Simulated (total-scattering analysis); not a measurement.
# Simulated diffraction from amorphous Ni₃₁Al₆₉

Amorphous Ni₃₁Al₆₉ at 300 K, in a periodic box of 500 atoms; classical molecular dynamics, EAM Ni-Al-H potential (Angelo, Moody and Baskes, Modell. Simul. Mater. Sci. Eng. 3, 289 (1995)). The density is 4.17 g/cm³. All curves are averages over 8.0 ps. How it was made: 500 atoms placed at random at 3.62 g/cm³, melted at 2330 K for 8 ps, cooled at 25 K/ps. So fast a quench leaves no time for crystals.

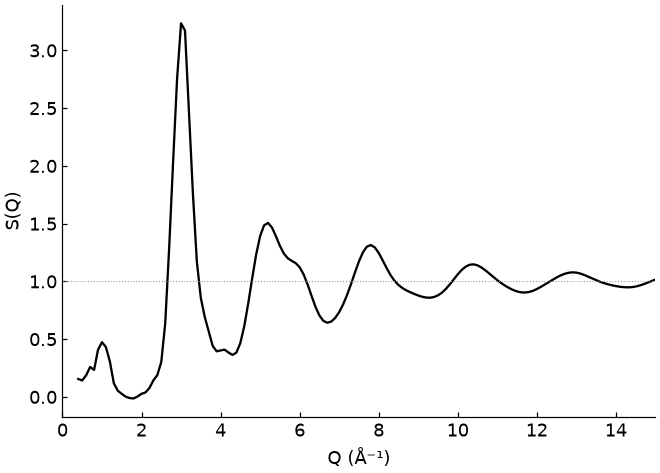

The highest peak, about 3.3, stands at 3.04 Å⁻¹. The neutron curve nearly falls on the X-ray one that is drawn, although some pairs have other weights for each. The nearest neighbours lie 2.58 Å apart. Further peaks follow at 5.2 and 7.8 Å⁻¹, lower and lower as S(Q) settles to 1.

The run (LAMMPS, dynamics of 52181 steps in all, Al69Ni31, 500 atoms) took 29 s on 1 thread of Arm Neoverse V2, shared host.
